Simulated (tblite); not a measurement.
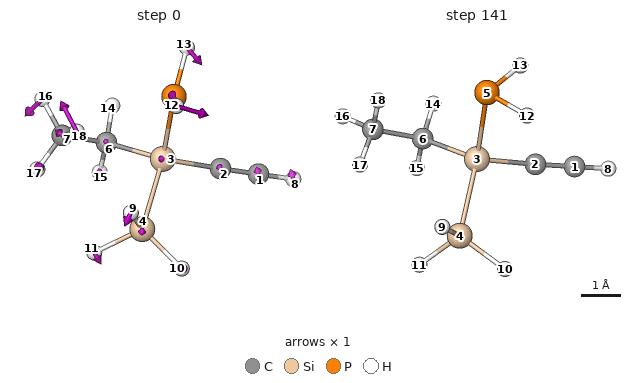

The structure of C$_{4}$H$_{11}$PSi$_{2}$ before (left) and after (right) a relaxation, at one scale. The purple arrows give the displacements, at their true length.

A ball-and-stick model, seen at a tilt.

The calculation used GFN2-xTB geometry optimisation, gas phase (tblite 0.8.0). 

### Summarise the run.

The largest moves after the best rigid fit, 1.01 Å, are those of H12 and H18. By element the largest moves are H 1.01 Å, C 0.29 Å, P 0.29 Å, Si 0.22 Å. Near-neighbour distances that change, for instance: Si3–P5 2.140 → 2.273 Å, Si3–Si4 2.221 → 2.336 Å, Si3–C6 1.880 → 1.921 Å, P5–H13 1.417 → 1.383 Å. Among the angles between lasting bonds that change: H12–P5–H13 119.7° → 92.0°, Si3–P5–H12 119.7° → 93.9°, Si3–P5–H13 119.8° → 95.0°. Among other motions, groups turn about C6–C7 by about 40°. After 141 geometry steps the energy has fallen by 168.4 kJ/mol.

Cost: the GFN2-xTB geometry optimisation behind this (18 atoms in its input) took 2.3 s of wall time on one thread of Arm Neoverse N1, with a peak memory of 0.18 GiB. The host was shared, so the time is rough.
